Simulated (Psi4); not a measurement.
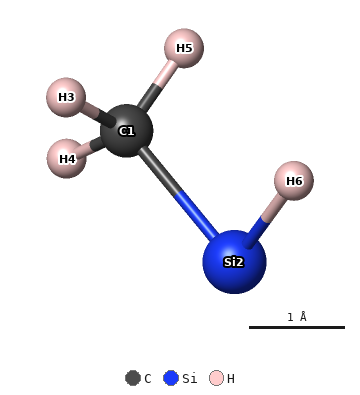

Fig. 1: The structure as given in the input (ball-and-stick view, seen at a tilt; atoms are numbered from 1 in the order of the input). Bond lengths as drawn: C–H 1.09 to 1.10 Å, C–Si 1.89 Å and H–Si 1.53 Å.

Excited-state calculation, with input and output: CH4Si

System: CH4Si.
Method: TDHF/cc-pVDZ-F12, RHF (Psi4 1.11).

The geometry comes from this level: PBE0-D4/def2-TZVP.

**The input (ch4si.py)**
```python
import psi4

psi4.set_memory(1600000000)
psi4.set_num_threads(1)
psi4.core.set_output_file('run.log', False)

m = psi4.geometry("""
0 1
C
Si 1 1.892384
H 1 1.097562 2 109.69888
H 1 1.090646 3 109.04356 2 125.23136
H 1 1.097786 4 108.9829 3 -114.66165
H 2 1.530866 1 94.20249 4 -179.79521
units angstrom
no_reorient
no_com
""")

psi4.set_options({
    'basis': 'cc-pVDZ-F12',
    'scf_type': 'pk',
    'save_jk': True,
})

from psi4.driver.procrouting.response.scf_response import tdscf_excitations
energy_value, wavefunction = psi4.energy('hf', molecule=m, return_wfn=True)
states = tdscf_excitations(wavefunction, states=8, tda=False, triplets='also')
for k, s in enumerate(states, 1):
    print(f"root {k}: {s['EXCITATION ENERGY'] * 27.211386:.4f} eV  f = {s['OSCILLATOR STRENGTH (LEN)']:.4f}  {s['SYMMETRY']}")
print('E =', round(energy_value, 9))
```

Launched with:
```bash
python ch4si.py
```

**Log**
```
=> Loading Basis Set <=

    Name: CC-PVDZ-F12
    Role: ORBITAL
    Keyword: BASIS

         ---------------------------------------------------------
                                   SCF
                              RHF Reference
                        1 Threads,   1525 MiB Core
         ---------------------------------------------------------

  ==> Geometry <==

    Molecular point group: c1
    Full point group: C1

    Geometry (in Angstrom), charge = 0, multiplicity = 1:

       Center              X                  Y                   Z               Mass
    ------------   -----------------  -----------------  -----------------  -----------------
         C           -0.031572571372    -0.020135859349    -1.221988026808    12.000000000000
         SI          -0.031572571372    -0.020135859349     0.670395973192    27.976926534650
         H           -0.031572571372     1.013193666869    -1.591950773701     1.007825032230
         H           -0.873687448963    -0.555645376044    -1.661966194203     1.007825032230
         H            0.903818943636    -0.462551111165    -1.588656215241     1.007825032230
         H            1.253815572150     0.803722582378     0.782580189748     1.007825032230

  Running in c1 symmetry.

  Rotational constants: A =      3.11498  B =      0.41558  C =      0.39296 [cm^-1]
  Rotational constants: A =  93384.66965  B =  12458.69080  C =  11780.53202 [MHz]
  Nuclear repulsion =   48.603695055921584

  Charge       = 0
  Multiplicity = 1
  Electrons    = 24
  Nalpha       = 12
  Nbeta        = 12

  ==> Algorithm <==

  SCF Algorithm Type is PK.
  DIIS enabled.
  MOM disabled.
  Fractional occupation disabled.
  Guess Type is SAD.
  Energy threshold   = 1.00e-06
  Density threshold  = 1.00e-06
  Integral threshold = 1.00e-12

  ==> Primary Basis <==

  Basis Set: CC-PVDZ-F12
    Blend: CC-PVDZ-F12
    Number of shells: 47
    Number of basis functions: 105
    Number of Cartesian functions: 110
    Spherical Harmonics?: true
    Max angular momentum: 2

  ==> Integral Setup <==

  Using in-core PK algorithm.
   Calculation information:
      Number of atoms:                   6
      Number of AO shells:              47
      Number of primitives:            120
      Number of atomic orbitals:       110
      Number of basis functions:       105

      Integral cutoff                 1.00e-12
      Number of threads:                 1

  Performing in-core PK
  Using 30974790 doubles for integral storage.
  We computed 634396 shell quartets total.
  Whereas there are 636756 unique shell quartets.

  ==> DiskJK: Disk-Based J/K Matrices <==

    J tasked:                  Yes
    K tasked:                  Yes
    wK tasked:                  No
    Memory [MiB]:             1144
    Schwarz Cutoff:          1E-12

  Minimum eigenvalue in the overlap matrix is 5.8458951384E-04.
  Reciprocal condition number of the overlap matrix is 7.1786081126E-05.
    Using symmetric orthogonalization.

  ==> Pre-Iterations <==

  SCF Guess: Superposition of Atomic Densities via on-the-fly atomic UHF (no occupation information).

   -------------------------
    Irrep   Nso     Nmo
   -------------------------
     A        105     105
   -------------------------
    Total     105     105
   -------------------------

  ==> Iterations <==

                        Total Energy        Delta E     RMS |[F,P]|

   @RHF iter SAD:  -328.36368609824513   -3.28364e+02   0.00000e+00
   @RHF iter   1:  -329.00658339672538   -6.42897e-01   3.72074e-03 ADIIS/DIIS
   @RHF iter   2:  -329.07415032961592   -6.75669e-02   1.68562e-03 ADIIS/DIIS
   @RHF iter   3:  -329.09061152592750   -1.64612e-02   2.80075e-04 ADIIS/DIIS
   @RHF iter   4:  -329.09176130086308   -1.14977e-03   6.70994e-05 DIIS
   @RHF iter   5:  -329.09183390993064   -7.26091e-05   1.53879e-05 DIIS
   @RHF iter   6:  -329.09183845865698   -4.54873e-06   2.89896e-06 DIIS
   @RHF iter   7:  -329.09183861072972   -1.52073e-07   6.26197e-07 DIIS
  Energy and wave function converged.

  ==> Post-Iterations <==

    Orbital Energies [Eh]
    ---------------------

    Doubly Occupied:

       1A    -68.786331     2A    -11.209187     3A     -6.132313
       4A     -4.235725     5A     -4.234010     6A     -4.233106
       7A     -0.947482     8A     -0.636496     9A     -0.562262
      10A     -0.553412    11A     -0.440871    12A     -0.319088

    Virtual:

      13A      0.014073    14A      0.045455    15A      0.064555
      16A      0.072646    17A      0.082452    18A      0.104050
      19A      0.109453    20A      0.110516    21A      0.157243
      22A      0.181475    23A      0.228284    24A      0.233116
      25A      0.259199    26A      0.347239    27A      0.380272
      28A      0.382074    29A      0.411164    30A      0.420879
      31A      0.442328    32A      0.447692    33A      0.461026
      34A      0.484093    35A      0.505433    36A      0.508053
      37A      0.534679    38A      0.600969    39A      0.607942
      40A      0.691560    41A      0.727773    42A      0.743587
      43A      0.767557    44A      0.808944    45A      0.809423
      46A      0.875281    47A      0.884218    48A      0.946351
      49A      1.049102    50A      1.079644    51A      1.090448
      52A      1.127888    53A      1.128502    54A      1.169836
      55A      1.201496    56A      1.245324    57A      1.304482
      58A      1.317293    59A      1.359447    60A      1.387766
      61A      1.439019    62A      1.497377    63A      1.499000
      64A      1.537019    65A      1.559124    66A      1.575693
      67A      1.627216    68A      1.667387    69A      2.560299
      70A      2.606570    71A      2.651595    72A      2.894366
      73A      2.905441    74A      2.909002    75A      2.994739
      76A      3.013908    77A      3.031680    78A      3.117817
      79A      3.131614    80A      3.140027    81A      3.192900
      82A      3.198707    83A      3.243683    84A      3.316013
      85A      3.327896    86A      3.386119    87A      3.421265
      88A      3.602069    89A      3.644780    90A      3.659943
      91A      3.955013    92A      4.440190    93A      4.478199
      94A      5.697984    95A      5.754752    96A      5.782954
      97A      5.806489    98A      5.981462    99A      7.656905
     100A      9.782469   101A      9.836439   102A      9.872586
     103A     16.602472   104A     16.611079   105A     16.619775

    Final Occupation by Irrep:
              A
    DOCC [    12 ]
    NA   [    12 ]
    NB   [    12 ]

  @RHF Final Energy:  -329.09183861072972

   => Energetics <=

    Nuclear Repulsion Energy =             48.6036950559215839
    One-Electron Energy =                -550.8105660484103510
    Two-Electron Energy =                 173.1150323817590220
    Total Energy =                       -329.0918386107297238

Computation Completed

Properties will be evaluated at   0.000000,   0.000000,   0.000000 [a0]

Properties computed using the SCF density matrix

 Multipole Moments:

 ------------------------------------------------------------------------------------
     Multipole            Electronic (a.u.)      Nuclear  (a.u.)        Total (a.u.)
 ------------------------------------------------------------------------------------

 L = 1.  Multiply by 2.5417464519 to convert [e a0] to [Debye]
 Dipole X            :         -1.0766330            1.1733745            0.0967415
 Dipole Y            :         -0.6860588            0.7483364            0.0622776
 Dipole Z            :          3.3575820           -3.7915040           -0.4339220
 Magnitude           :                                                    0.4489162

 ------------------------------------------------------------------------------------

	total time  =          3 seconds =       0.05 minutes

******************************************************************************************
**********                               WARNING                                **********
**********       The names of excited state variables changed between 1.5       **********
**********     and 1.6. For a quick solution, remove the symmetry specifier     **********
**********   from the variable name. For full details, see 'Notes on Psivars'   **********
**********                        in the documentation.                         **********
******************************************************************************************

         ---------------------------------------------------------
                         TDSCF excitation energies
         ---------------------------------------------------------

  ==> Options <==

     Residual threshold  : 1.0000e-04
     Initial guess       : denominators
     Reference           : RHF
     Solver type         : RPA (Hamiltonian)

  ==> Requested Excitations <==

      4 singlet states with A symmetry

  ==> Seeking the lowest 4 singlet states with A symmetry

                        Generalized Hamiltonian Solver

  ==> Options <==

    Max number of iterations        = 60
    Eigenvector tolerance           = 1.0000e-04
    Max number of expansion vectors = 800

  => Iterations <=
                              Max[D[value]]     Max[|R|]   # vectors
  HamiltonianSolver iter   1:   2.38842e-01  2.34052e-01     16
  HamiltonianSolver iter   2:   1.37944e-02  5.30774e-02     24
  HamiltonianSolver iter   3:   6.12996e-04  1.77082e-02     32
  HamiltonianSolver iter   4:   5.61010e-05  4.60336e-03     40
  HamiltonianSolver iter   5:   3.64209e-06  1.58307e-03     48
  HamiltonianSolver iter   6:   2.51441e-07  3.51644e-04     56
  HamiltonianSolver iter   7:   1.00569e-08  6.29375e-05     62      Converged

  ==> Requested Excitations <==

      4 triplet states with A symmetry

  ==> Seeking the lowest 4 triplet states with A symmetry

                        Generalized Hamiltonian Solver

  ==> Options <==

    Max number of iterations        = 60
    Eigenvector tolerance           = 1.0000e-04
    Max number of expansion vectors = 800

  => Iterations <=
                              Max[D[value]]     Max[|R|]   # vectors
  HamiltonianSolver iter   1:   2.26466e-01  2.62948e-01     16
  HamiltonianSolver iter   2:   1.13241e-01  1.02186e-01     24
  HamiltonianSolver iter   3:   1.20478e-02  6.18051e-02     32
  HamiltonianSolver iter   4:   2.79521e-03  4.68790e-02     40
  HamiltonianSolver iter   5:   8.24537e-04  1.74966e-02     48
  HamiltonianSolver iter   6:   8.01461e-05  5.75211e-03     56
  HamiltonianSolver iter   7:   6.48098e-06  1.54962e-03     64
  HamiltonianSolver iter   8:   3.90785e-07  4.78776e-04     72
  HamiltonianSolver iter   9:   4.06201e-08  1.51091e-04     76
  HamiltonianSolver iter  10:   4.03194e-09  7.64415e-05     78      Converged

******************************************************************************************
**********                               WARNING                                **********
**********  Length-gauge rotatory strengths are **NOT** gauge-origin invariant  **********
******************************************************************************************

                                    Excitation Energy         Total Energy        Oscillator Strength             Rotatory Strength
     #   Sym: GS->ES (Trans)        au              eV              au          au (length)    au (velocity)    au (length)    au (velocity)
    ---- -------------------- --------------- --------------- --------------- --------------- --------------- --------------- ---------------
     1        A->A (1 A)       0.09462         2.57461        -328.99722       0.0274          0.0305          0.0002          0.0002
     2        A->A (3 A)       0.14735         4.00971        -328.94448       0.0000          0.0000          0.0000         -0.0000
     3        A->A (3 A)       0.17549         4.77526        -328.91635       0.0000          0.0000          0.0000         -0.0000
     4        A->A (1 A)       0.20413         5.55470        -328.88771       0.0018          0.0013         -0.0004         -0.0003
     5        A->A (3 A)       0.20910         5.68995        -328.88274       0.0000          0.0000          0.0000         -0.0000
     6        A->A (1 A)       0.21815         5.93612        -328.87369       0.1430          0.1439          0.0006          0.0007
     7        A->A (3 A)       0.22962         6.24835        -328.86222       0.0000          0.0000          0.0000         -0.0000
     8        A->A (1 A)       0.23118         6.29072        -328.86066       0.1510          0.1527         -0.0000         -0.0000

Contributing excitations and de-excitations
Only contributions with abs(coeff) > 1.00e-01 will be printed:

Excited State    1 (1 A):   0.09462 au   481.56 nm f = 0.0274
  Sums of squares: Xssq =  1.018751e+00; Yssq =  1.875099e-02; Xssq - Yssq =  1.000000e+00
     12a  ->  13a    -0.911607 (83.103%)
     12a  ->  17a    -0.400735 (16.059%)
     12a  <-  13a     0.107947 ( 1.165%)

Excited State    2 (3 A):   0.14735 au   309.21 nm f = 0.0000
  Sums of squares: Xssq =  1.047078e+00; Yssq =  4.707815e-02; Xssq - Yssq =  1.000000e+00
     12a  ->  14a    -0.461075 (21.259%)
     12a  ->  18a     0.355935 (12.669%)
     12a  ->  21a     0.577388 (33.338%)
     12a  ->  22a    -0.426900 (18.224%)
     12a  ->  24a     0.300004 ( 9.000%)
     12a  ->  34a    -0.194659 ( 3.789%)
     12a  <-  21a     0.111452 ( 1.242%)

Excited State    3 (3 A):   0.17549 au   259.64 nm f = 0.0000
  Sums of squares: Xssq =  1.007379e+00; Yssq =  7.378517e-03; Xssq - Yssq =  1.000000e+00
     11a  ->  13a     0.865540 (74.916%)
     11a  ->  17a     0.430840 (18.562%)
     11a  ->  28a    -0.148664 ( 2.210%)

Excited State    4 (1 A):   0.20413 au   223.21 nm f = 0.0018
  Sums of squares: Xssq =  1.001631e+00; Yssq =  1.630547e-03; Xssq - Yssq =  1.000000e+00
     11a  ->  13a     0.891223 (79.428%)
     11a  ->  17a     0.406339 (16.511%)

Excited State    5 (3 A):   0.20910 au   217.90 nm f = 0.0000
  Sums of squares: Xssq =  1.004177e+00; Yssq =  4.177464e-03; Xssq - Yssq =  1.000000e+00
     12a  ->  15a     0.297289 ( 8.838%)
     12a  ->  16a    -0.856232 (73.313%)
     12a  ->  18a    -0.239954 ( 5.758%)
     12a  ->  21a     0.146096 ( 2.134%)
     12a  ->  24a     0.177225 ( 3.141%)
     12a  ->  25a     0.118445 ( 1.403%)
     12a  ->  31a    -0.114059 ( 1.301%)
     12a  ->  33a    -0.121193 ( 1.469%)

Excited State    6 (1 A):   0.21815 au   208.86 nm f = 0.1430
  Sums of squares: Xssq =  1.002708e+00; Yssq =  2.707551e-03; Xssq - Yssq =  1.000000e+00
     12a  ->  14a     0.796079 (63.374%)
     12a  ->  16a    -0.245269 ( 6.016%)
     12a  ->  18a    -0.394558 (15.568%)
     12a  ->  21a    -0.340334 (11.583%)
     12a  ->  24a    -0.106330 ( 1.131%)

Excited State    7 (3 A):   0.22962 au   198.43 nm f = 0.0000
  Sums of squares: Xssq =  1.008856e+00; Yssq =  8.855575e-03; Xssq - Yssq =  1.000000e+00
     11a  ->  21a     0.130138 ( 1.694%)
     12a  ->  14a    -0.584937 (34.215%)
     12a  ->  15a    -0.263036 ( 6.919%)
     12a  ->  20a     0.178313 ( 3.180%)
     12a  ->  22a     0.625753 (39.157%)
     12a  ->  24a     0.195175 ( 3.809%)
     12a  ->  25a     0.156612 ( 2.453%)
     12a  ->  34a     0.131278 ( 1.723%)

Excited State    8 (1 A):   0.23118 au   197.09 nm f = 0.1510
  Sums of squares: Xssq =  1.000819e+00; Yssq =  8.194695e-04; Xssq - Yssq =  1.000000e+00
     12a  ->  14a     0.252615 ( 6.381%)
     12a  ->  15a    -0.566240 (32.063%)
     12a  ->  16a     0.721379 (52.039%)
     12a  ->  18a     0.167831 ( 2.817%)
     12a  ->  21a    -0.157089 ( 2.468%)
     12a  ->  24a    -0.116558 ( 1.359%)

******************************************************************************************
**********                               WARNING                                **********
**********       The names of excited state variables changed between 1.5       **********
**********     and 1.6. For a quick solution, remove the symmetry specifier     **********
**********   from the variable name. For full details, see 'Notes on Psivars'   **********
**********                        in the documentation.                         **********
******************************************************************************************
```

**Standard output**
```
root 1: 2.5746 eV  f = 0.0274  A
root 2: 4.0097 eV  f = 0.0000  A
root 3: 4.7753 eV  f = 0.0000  A
root 4: 5.5547 eV  f = 0.0018  A
root 5: 5.6900 eV  f = 0.0000  A
root 6: 5.9361 eV  f = 0.1430  A
root 7: 6.2484 eV  f = 0.0000  A
root 8: 6.2907 eV  f = 0.1510  A
E = -329.091838611
```

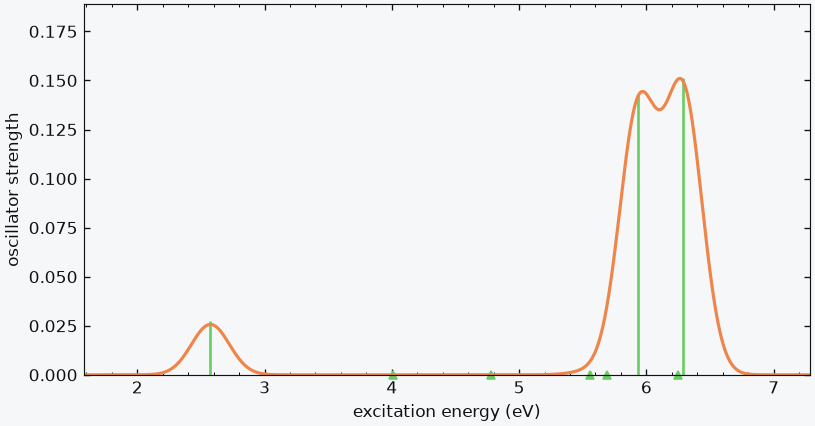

Fig. 2: Computed excitations as sticks (degenerate states added up, dark ones marked on the axis), with a Gaussian envelope of 0.35 eV full width at half maximum, scaled to the tallest. Of the 8 states the lowest lies at 2.57 eV (f = 0.027); the strongest line is at 6.29 eV, or 197 nm (f = 0.151).

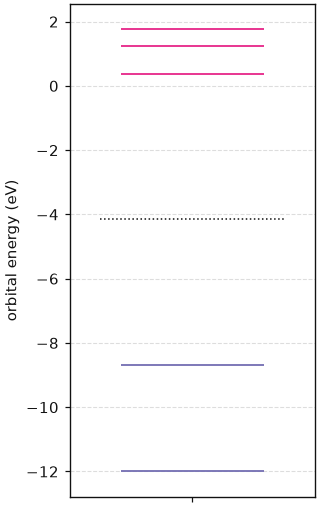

Fig. 3: Orbital energies near the frontier; the dotted line parts filled from empty levels, and levels within 0.02 eV of each other stand side by side. Highest filled −8.68 eV, lowest empty 0.38 eV, 9.06 eV apart.

**Key numbers**

```tsv
quantity	value
outcome	converged
total energy	−329.091839 hartree
basis functions	105
HOMO	−8.68 eV
LUMO	0.38 eV
dipole moment	1.14 D
lowest singlet excitation	2.57 eV
hardware	1 thread of Intel Xeon (Granite Rapids), 64 GiB of memory available, shared host
wall time	23 s
peak memory	0.62 GiB
```
